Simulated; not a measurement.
# Band gap in an electric field: MoSi₂N₄ bilayer, AA'

Runs of a MoSi₂N₄ bilayer, AA', by LDA; each point is a run of its own.

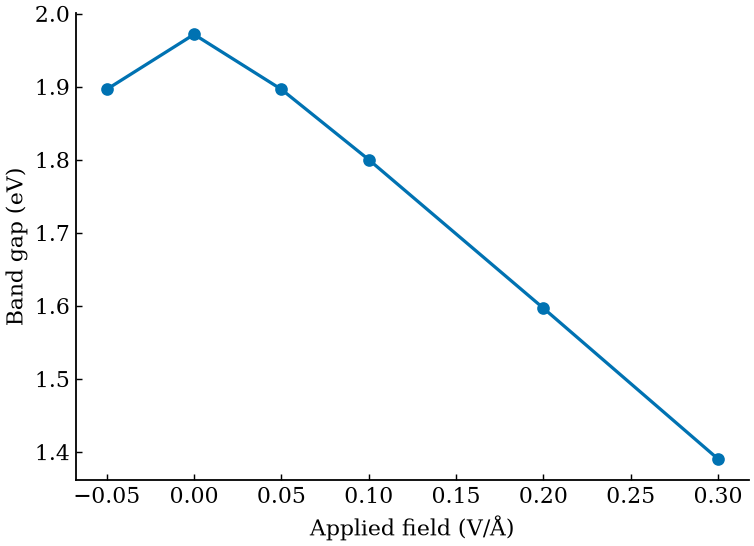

Without a field the gap is 1.97 eV; at 0.3 V/Å it is 1.39 eV.

Unless a measurement is named, the values are calculated.

Measured cost of this study's runs, whether or not they are used above (LDA, Si2MoN4, 14 atoms, k-mesh 18×18×1, cutoff 420 eV), all on 4 threads of Arm Neoverse N1, shared host:

| run | runs | wall time |
| --- | --- | --- |
| SCF, bands and DOS | 2 | 1.8 min each |
| SCF and bands | 4 | 64 to 67 s each |
